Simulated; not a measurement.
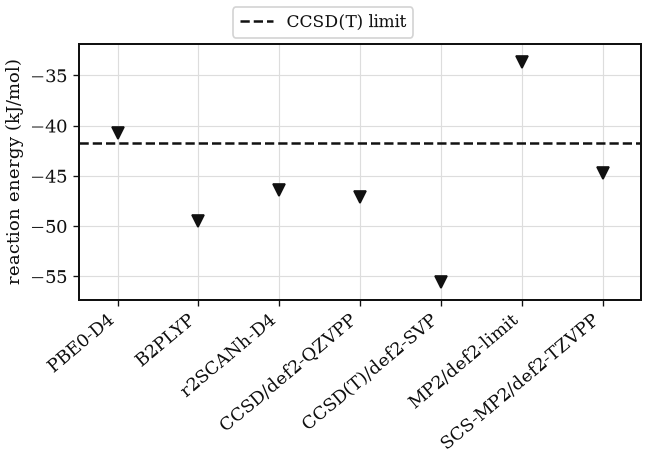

Electronic reaction energy of BH₂SCl (SBCl) + HF (F) → BH₂SF (FBS) + HCl (Cl) (SMILES in brackets) at several levels (functionals in def2-TZVPP unless a basis is named), isolated molecules at PBE0-D4 triple-zeta geometries, minima by their frequencies, no zero-point or thermal terms. The line is frozen-core CCSD(T) at the basis limit (scheme: direct). B2PLYP holds a correlation term that converges slowly with the basis, so part of the distance to the limit is basis error. No dispersion term is added to B2PLYP. The distance of CCSD/def2-QZVPP, CCSD(T)/def2-SVP and SCS-MP2/def2-TZVPP to the limit includes basis error.

Question: Which level comes closest to the line (CCSD(T) limit), and which misses most?

Answer: Closest PBE0-D4 (−40.7 kJ/mol), against −41.7 kJ/mol; farthest CCSD(T)/def2-SVP (−55.6 kJ/mol).

Question: Give the values.

Answer:
```csv
level,kJ/mol,less CCSD(T) limit
PBE0-D4,−40.7,1.0
B2PLYP,−49.5,−7.8
r2SCANh-D4,−46.4,−4.7
CCSD/def2-QZVPP,−47.1,−5.4
CCSD(T)/def2-SVP,−55.6,−13.9
MP2/def2-limit,−33.7,8.0
SCS-MP2/def2-TZVPP,−44.7,−3.0
CCSD(T) limit,−41.7,0.0
```
